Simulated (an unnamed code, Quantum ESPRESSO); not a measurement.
# 1T-ZrS2, 1 layer: the energy at a withheld member of a series

Method. Quantum ESPRESSO 7.5, PBE, GBRV ultrasoft. Cell and atoms are first relaxed; each strained cell is then held and the atoms relax in it. A periodic run with 15 Å of vacuum in the starting cell gives the vacuum levels, and bands follow along a path. The series steps biaxial strain. Energies count from the lowest.

| biaxial strain | energy (eV) |
| --- | --- |
| -4 % | 0.1145 |
| -3 % | 0.0630 |
| -2 % | 0.0274 |
| -1 % | 0.0067 |
| 0 % | 0.0000 |
| 1 % | 0.0065 |
| 2 % | 0.0252 |
| 3 % | 0.0556 |

To predict: What is the energy at 4 %?

By hand: The rows at 2 % and 3 % give a slope of (0.0556 − (0.0252))/(3 − (2)) = 0.0304, so a straight line gives 0.0860 eV. A parabola through these and the row at 1 % gives 0.0977 eV.

**Check.** 0.0967 eV. The line misses by −0.0107 and the parabola by +0.0010 eV. The parabola does better.

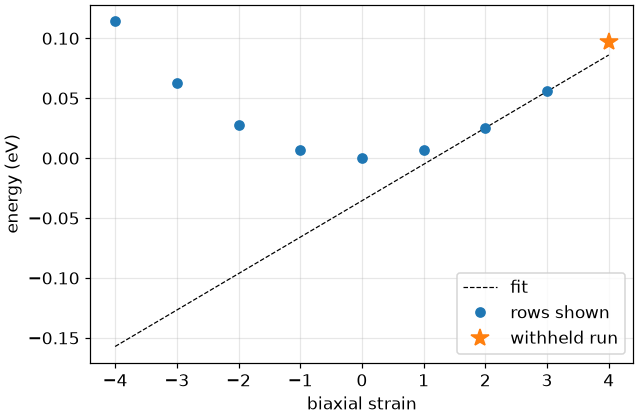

The rows shown, the fit and the withheld run.

Caveats: Semilocal gaps are too small; the 1×1 cell can't ripple over many cells under compression as a free sheet would. No spin-orbit coupling.

Measured cost of this study's runs, whether or not they are used above (PBE, ZrS2, 3 atoms), all on 4 MPI ranks of Intel Xeon Platinum 8488C (Sapphire Rapids), shared host:

| program | run | k-mesh | cutoff | runs | wall time |
| --- | --- | --- | --- | --- | --- |
| Quantum ESPRESSO's pw.x | relaxation of atoms | 12×12×1 | 50 Ry | 9 | 20 to 91 s each |
| Quantum ESPRESSO's pw.x | SCF | 12×12×1 | 40 Ry | 9 | 13 to 16 s each |
| Quantum ESPRESSO's pp.x | post-processing | – | – | 9 | 1.4 to 1.5 s each |
| Quantum ESPRESSO's pw.x | bands at fixed density | – | 40 Ry | 9 | 12 to 15 s each |

Each time is that of one step. Some steps read the files of earlier runs, which need not all be listed here.
